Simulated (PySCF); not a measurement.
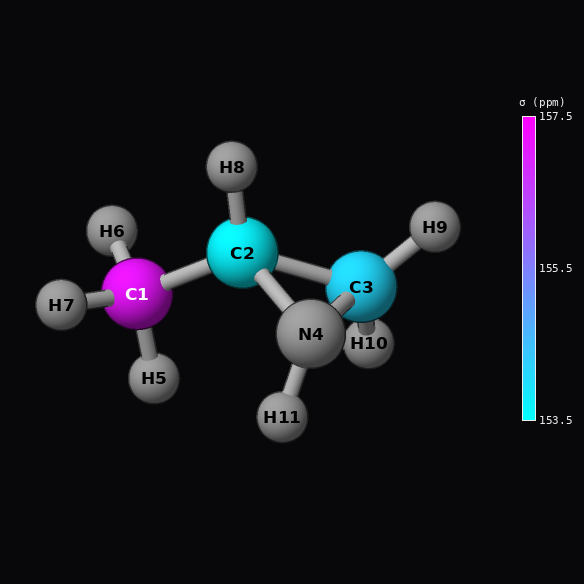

Atoms are coloured by their isotropic NMR shieldings (C only, the others grey). The geometry was computed by an optimisation with PBE0-D3(BJ)/def2-SVP. No frequency run is at hand to confirm it as a minimum. Method: GIAO KT3/pcSseg-2 NMR shielding, non-relativistic, gas phase (PySCF 2.14.0).

List the isotropic NMR shieldings of the C atoms.

```
atom  σ (ppm)
  C1    157.2
  C2    153.7
  C3    154.1
```

Run time: the KT3/pcSseg-2 NMR shielding run behind this (11 atoms in its input) needed 30 s of wall time on one thread (processor not recorded).
